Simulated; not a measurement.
# I(V) of Ag(111) + 2 layers Au(111) / 5.0 Å vacuum / Ag(111), part 2 of 2

What do a few layers of another metal do to the tunnel current? Case: Ag(111) + 2 layers Au(111) / 5.0 Å vacuum / Ag(111).

unnamed code; plane-wave DFT, PBE, PAW files; density and current solved under bias between two reservoirs (Landauer), atoms on ideal sites.

So far. Step 2 (The bias sweep): The biased cycles converged, and the potential of a lead differs from one period to the next by at most 51 meV, more than the few hundredths of an eV wanted.

## Step 4: The same junction, with changed settings: output.current_voltage.temperature = 400.0

The run is repeated with changed settings as a check of sensitivity.

This step: plane-wave DFT, PBE, PAW files; density and current solved under bias between two reservoirs (Landauer), atoms on ideal sites; changed: output.current_voltage.temperature = 400.0.

File input.yaml:

```yaml
crystal:
  lattice:
    - [2.8893797293, 0.0, 0.0]
    - [-1.4446898646, 2.5022762467, 0.0]
    - [0.0, 0.0, 70.8810961925]
  atoms:
    - { symbol: Ag, position: [0.0, 0.0, 0.0987569377] }
    - { symbol: Ag, position: [0.3333333333, 0.6666666667, 0.1320404053] }
    - { symbol: Ag, position: [0.6666666667, 0.3333333333, 0.1653238729] }
    - { symbol: Ag, position: [0.0, 0.0, 0.1986073405] }
    - { symbol: Ag, position: [0.3333333333, 0.6666666667, 0.2318908082] }
    - { symbol: Ag, position: [0.6666666667, 0.3333333333, 0.2651742758] }
    - { symbol: Ag, position: [0.0, 0.0, 0.2984577434] }
    - { symbol: Ag, position: [0.3333333333, 0.6666666667, 0.331741211] }
    - { symbol: Ag, position: [0.6666666667, 0.3333333333, 0.3650246786] }
    - { symbol: Ag, position: [0.0, 0.0, 0.3983081463] }
    - { symbol: Ag, position: [0.3333333333, 0.6666666667, 0.4315916139] }
    - { symbol: Au, position: [0.6666666667, 0.3333333333, 0.4647781372] }
    - { symbol: Au, position: [0.0, 0.0, 0.4978677163] }
    - { symbol: Ag, position: [0.6666666667, 0.3333333333, 0.5684083861] }
    - { symbol: Ag, position: [0.0, 0.0, 0.6016918537] }
    - { symbol: Ag, position: [0.3333333333, 0.6666666667, 0.6349753214] }
    - { symbol: Ag, position: [0.6666666667, 0.3333333333, 0.668258789] }
    - { symbol: Ag, position: [0.0, 0.0, 0.7015422566] }
    - { symbol: Ag, position: [0.3333333333, 0.6666666667, 0.7348257242] }
    - { symbol: Ag, position: [0.6666666667, 0.3333333333, 0.7681091918] }
    - { symbol: Ag, position: [0.0, 0.0, 0.8013926595] }
    - { symbol: Ag, position: [0.3333333333, 0.6666666667, 0.8346761271] }
    - { symbol: Ag, position: [0.6666666667, 0.3333333333, 0.8679595947] }
    - { symbol: Ag, position: [0.0, 0.0, 0.9012430623] }
kpoints:
  mp_grid: { grid: [8, 8, 1] }
hamiltonian:
  xc: pbe
scf:
  occupations: { method: fermi_dirac, width: 0.1 }
  max_iter: 80
output:
  current_voltage:
    leads: [[4, 5], [17, 18]]
    bias: [0.5, -0.5, 1.0, -1.0]
    kmesh: [16, 16]
    de: 0.036
    electrode_ends: [12, 13]
    temperature: 400.0
  write_potential: true
  write_density: true
  volumetric_format: npy
```

On the command line:

```bash
$ dft run input.yaml --threads 4 --pin off --max-ram 15360MiB --backend cpu --events-out ev --progress --plain --runs-dir out
```

Numbers of over 12 decimals in the logs are rounded to 6 here.

Output:

```text
[...]
Crystal: 24 atoms, lattice volume = 512.472 Å³
Basis set: ecut = 420 eV, 9993 PW (Γ)
Bands: 274, of which v1, the nominal top of the filled ones, is band 228 counted from 1 (227 counted from 0)
Symmetry: 6 space group operations
[...]
k-points: 10 of 64 (time reversal used)
[...]
SCF iter   1: F=—  HF=-193289.158932 eV  |F-HF|=—  |Δ(HF+E_count)|=         —  Δρ=2.18e-3  dr2=4.28e0  ethr=1.77e-3  ⟨swp⟩=5.3  Hψ=8887  notcnv=0  defer=255
[...]
SCF iter   8: F=-193289.125513 eV  HF=-193289.125513 eV  |F-HF|=5.03e-8  |Δ(HF+E_count)|=   3.32e-8  Δρ=2.09e-6  dr2=5.62e-8  ethr=2.19e-11  ⟨swp⟩=13.0  Hψ=12459  notcnv=0
SCF 1 converged in 8 iterations: F = -193289.125513 eV  dr2 = 5.62e-8
[...]
bias +0 V, iteration  1: dr2 5.70e-2 eV, mean Fermi level 13.1673 eV
bias +0 V, iteration  2: dr2 2.28e-3 eV, mean Fermi level 13.1628 eV
bias +0 V, iteration  3: dr2 5.75e-4 eV, mean Fermi level 13.1665 eV
bias +0 V, iteration  4: dr2 2.36e-5 eV, mean Fermi level 13.1664 eV
bias +0 V, iteration  5: dr2 1.09e-6 eV, mean Fermi level 13.1668 eV
bias +0 V, iteration  6: dr2 1.26e-7 eV, mean Fermi level 13.1670 eV
bias +0 V, iteration  7: dr2 1.95e-8 eV, mean Fermi level 13.1671 eV
bias +0.5 V, iteration  1: dr2 1.08e2 eV, mean Fermi level 13.1669 eV
bias +0.5 V, iteration  2: dr2 1.23e1 eV, mean Fermi level 13.1461 eV
bias +0.5 V, iteration  3: dr2 5.71e-1 eV, mean Fermi level 13.1495 eV
bias +0.5 V, iteration  4: dr2 8.20e-3 eV, mean Fermi level 13.1496 eV
bias +0.5 V, iteration  5: dr2 3.51e-5 eV, mean Fermi level 13.1492 eV
bias +0.5 V, iteration  6: dr2 1.57e-5 eV, mean Fermi level 13.1492 eV
bias +0.5 V, iteration  7: dr2 2.63e-6 eV, mean Fermi level 13.1491 eV
bias +0.5 V, iteration  8: dr2 1.34e-7 eV, mean Fermi level 13.1491 eV
bias +0.5 V, iteration  9: dr2 1.49e-8 eV, mean Fermi level 13.1491 eV
bias -0.5 V, iteration  1: dr2 1.89e-2 eV, mean Fermi level 13.1823 eV
bias -0.5 V, iteration  2: dr2 1.88e-3 eV, mean Fermi level 13.1830 eV
bias -0.5 V, iteration  3: dr2 1.67e-4 eV, mean Fermi level 13.1832 eV
bias -0.5 V, iteration  4: dr2 4.55e-5 eV, mean Fermi level 13.1836 eV
bias -0.5 V, iteration  5: dr2 1.43e-6 eV, mean Fermi level 13.1834 eV
bias -0.5 V, iteration  6: dr2 1.32e-7 eV, mean Fermi level 13.1834 eV
bias -0.5 V, iteration  7: dr2 1.02e-8 eV, mean Fermi level 13.1834 eV
bias +1 V, iteration  1: dr2 3.29e-1 eV, mean Fermi level 13.1249 eV
bias +1 V, iteration  2: dr2 2.87e-2 eV, mean Fermi level 13.1252 eV
bias +1 V, iteration  3: dr2 5.56e-3 eV, mean Fermi level 13.1243 eV
bias +1 V, iteration  4: dr2 3.10e-4 eV, mean Fermi level 13.1248 eV
bias +1 V, iteration  5: dr2 1.31e-5 eV, mean Fermi level 13.1246 eV
bias +1 V, iteration  6: dr2 1.17e-6 eV, mean Fermi level 13.1245 eV
bias +1 V, iteration  7: dr2 2.66e-7 eV, mean Fermi level 13.1245 eV
bias +1 V, iteration  8: dr2 2.94e-8 eV, mean Fermi level 13.1245 eV
bias -1 V, iteration  1: dr2 6.77e-1 eV, mean Fermi level 13.1931 eV
bias -1 V, iteration  2: dr2 2.27e-2 eV, mean Fermi level 13.1929 eV
bias -1 V, iteration  3: dr2 1.36e-2 eV, mean Fermi level 13.1909 eV
bias -1 V, iteration  4: dr2 3.47e-4 eV, mean Fermi level 13.1921 eV
bias -1 V, iteration  5: dr2 4.56e-5 eV, mean Fermi level 13.1917 eV
bias -1 V, iteration  6: dr2 3.32e-6 eV, mean Fermi level 13.1916 eV
bias -1 V, iteration  7: dr2 6.53e-7 eV, mean Fermi level 13.1915 eV
bias -1 V, iteration  8: dr2 7.34e-8 eV, mean Fermi level 13.1915 eV
transmission: 108 of 1080 steps passed
transmission: 216 of 1080 steps passed
[...]
transmission: 1110 of 1110 steps passed
[...]
SCF converged after 8 iterations
Free energy (F): -193289.125513 eV
[...]
Internal energy: -193288.836161 eV  (E = F + TS)
E sigma→0 (E₀):  -193288.980837 eV
Entropy (-TS):   -0.289352 eV (-12.056 meV/atom)
Fermi energy:    13.160011 eV
[...]
--- Band table (eV; the first three rows and the last of 10) ---
  k-point 0: bands = [... 224 lower, 10.1643, 10.2162, 10.2162, 10.2346, 10.2346, 10.2653, 10.2653, 10.5069, ... 42 higher]
  k-point 1: bands = [... 224 lower, 10.2221, 10.2542, 10.2603, 10.3005, 10.5389, 10.6261, 10.9875, 10.9925, ... 42 higher]
  k-point 2: bands = [... 224 lower, 10.3687, 10.4307, 10.8870, 10.9523, 10.9970, 11.5174, 11.6266, 12.1541, ... 42 higher]
  k-point 9: bands = [... 224 lower, 15.5145, 15.6400, 15.6515, 15.7971, 15.8320, 15.9518, 16.0687, 16.1757, ... 42 higher]
--- Current–voltage curve ---
[...]
electrodes : end at 35.29 and 40.29 Å
  density    : 291 bands, filled at a thermal energy of 1.000e-1 eV; current at 400 K
[...]
-0.5    -1.3292e-6          -1.4371e-6           -1.3293e-6      2.4849e-12     -0.485          -7.55e-3           47.6   7
[...]
-1    -2.1469e-6          -2.2240e-6           -2.1468e-6      3.4744e-14     -0.969          -1.36e-2           50.2   8
  At 0 V the conductance is 2.8511e-6 S, 3.9434e13 S/m².
```

Run time: 8.9 min. Hardware: 4 threads of Arm Neoverse V2, shared host; peak memory 3.5 GiB.

This step gave:

| Quantity | Value |
| --- | --- |
| conductance at 0 V | 3.94e13 S/m² |
| conductance at 0 V per cell | 0.03680 G₀ |
| I/V at the lowest positive bias, per cell | 0.03565 G₀ |

Cell area 7.230 Å². Table of current through one cell, I by bias:

```tsv
bias (V)	current through one cell, I (μA)
-1.000	-2.15
-0.500	-1.33
0.000	0
0.500	1.38
1.000	2.41
```

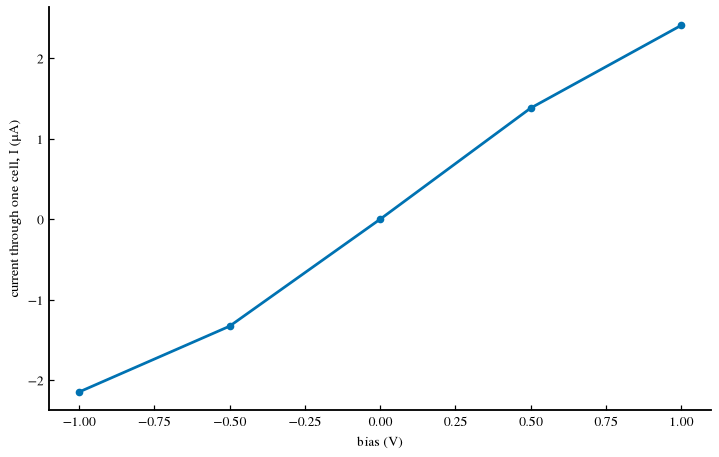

Current through one cell, I against bias.

Curves for up to five of the biases; the window between the two Fermi levels is ±V/2. Transmission per spin, zone mean against energy, zero at the mean Fermi level; read off at these points:

```tsv
energy (eV)	0 V	0.5 V	-0.5 V	1 V	-1 V
-0.80	-	-	-	0.0266	0.0233
-0.60	-	0.0299	0.0286	0.0282	0.0255
-0.40	-	0.0331	0.0323	0.0280	0.0244
-0.20	0.0391	0.0313	0.0297	0.0308	0.0275
-0.11	0.0411	0.0330	0.0316	0.0321	0.0289
0.00	0.0354	0.0355	0.0342	0.0331	0.0298
0.20	0.0415	0.0406	0.0393	0.0328	0.0294
0.40	-	0.0394	0.0375	0.0319	0.0286
0.47	-	0.0409	0.0386	0.0333	0.0299
0.60	-	0.0366	0.0349	0.0362	0.0327
0.80	-	-	-	0.0417	0.0372
```

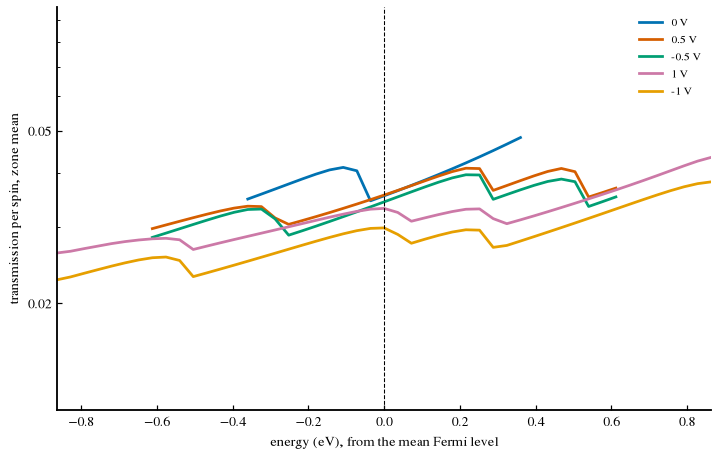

Transmission per spin, zone mean against energy.

Open channels of the leads at 0 V, zone mean against energy, zero at the Fermi level:

```tsv
energy (eV)	channels left	channels right
-0.360	0.832	0.832
-0.324	0.832	0.832
-0.288	0.832	0.832
-0.252	0.832	0.832
-0.216	0.832	0.832
-0.180	0.832	0.832
-0.144	0.832	0.832
-0.108	0.832	0.832
-0.072	0.832	0.832
-0.036	0.809	0.809
0.000	0.809	0.809
0.036	0.809	0.809
0.072	0.809	0.809
0.108	0.809	0.809
0.144	0.809	0.809
0.180	0.809	0.809
0.216	0.809	0.809
0.252	0.809	0.809
0.288	0.809	0.809
0.324	0.809	0.809
0.360	0.809	0.809
```

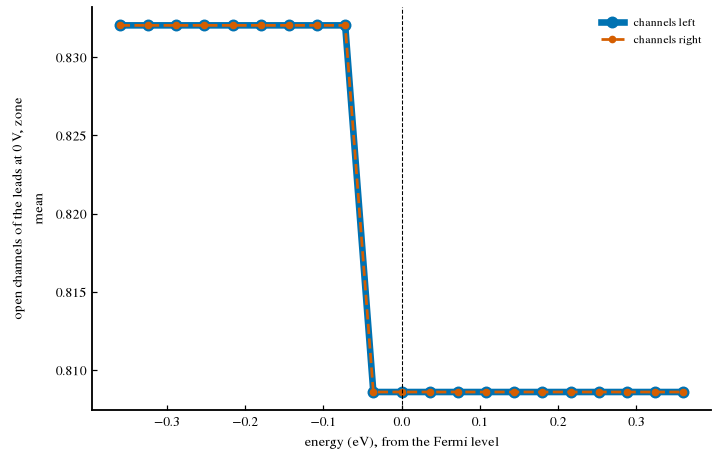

Open channels of the leads at 0 V, zone mean against energy.

Hartree potential energy less that at 0 V, planar mean against z:

```tsv
z (Å)	0.5 V (eV)	-0.5 V (eV)	1 V (eV)	-1 V (eV)
0	-0.0202	0.00661	-0.0419	0.0154
10	0.232	-0.232	0.456	-0.473
20	0.225	-0.226	0.436	-0.461
30	0.223	-0.223	0.443	-0.440
40	-0.248	0.263	-0.468	0.520
50	-0.261	0.259	-0.525	0.511
60	-0.266	0.264	-0.537	0.521
70	-0.0610	0.0478	-0.123	0.0976
```

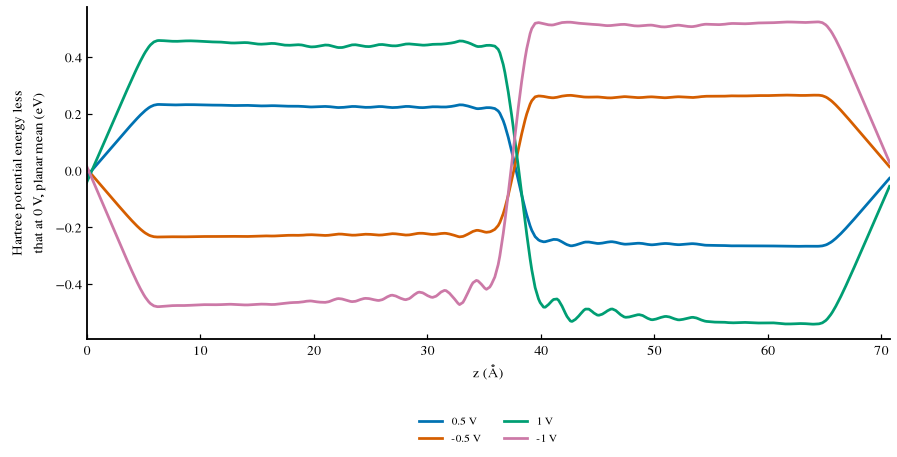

Hartree potential energy less that at 0 V, planar mean against z.

With the changed settings the conductance at 0 V moves by 1.4 % from the earlier run's 3.9e13 S/m².

## Step 5: Results

```
conductance at 0 V        : 3.9e13 S/m²
current density at -1 V   : -2.97e13 A/m²
current density at -0.5 V : -1.84e13 A/m²
current density at 0.5 V  : 1.91e13 A/m²
current density at 1 V    : 3.33e13 A/m²
voltage drop at 1 V       : 0.952 V
```

In words: The junction passes 3.3e13 A/m² at 1 V and has a conductance of 3.9e13 S/m² at 0 V. With 0.036 G0 per surface cell the junction is in the tunnelling regime. 95.2 % of the bias falls between the cuts in the two leads at 1 V, the rest at the reservoirs. From 0.5 to 1 V in size, I/V changes by a factor of 0.87 on the positive branch (near linear) and 0.81 on the negative one (sublinear). At ±1 V the current is 1.1 times larger when the lower lead has the higher Fermi level, and the half mesh gives the same sense (1.1). The leads' potential fails to repeat by up to 51 meV, more than the few hundredths of an eV wanted. On every other k-point the current differs by up to 9.0 % (at 0.5 V), a sign, though no proof, that the mesh serves. Spin-orbit coupling is left out, which matters for Au.

[Logs are printed without paths, hosts, clocks, repeated set-up lines and the standing remarks that a program may print on its own settings, such as how far it seeks lower states.]

[Hosts, paths, dates, database ids (printed as entryN), source tags and the programs' standing remarks are cut or masked in the printed files.]
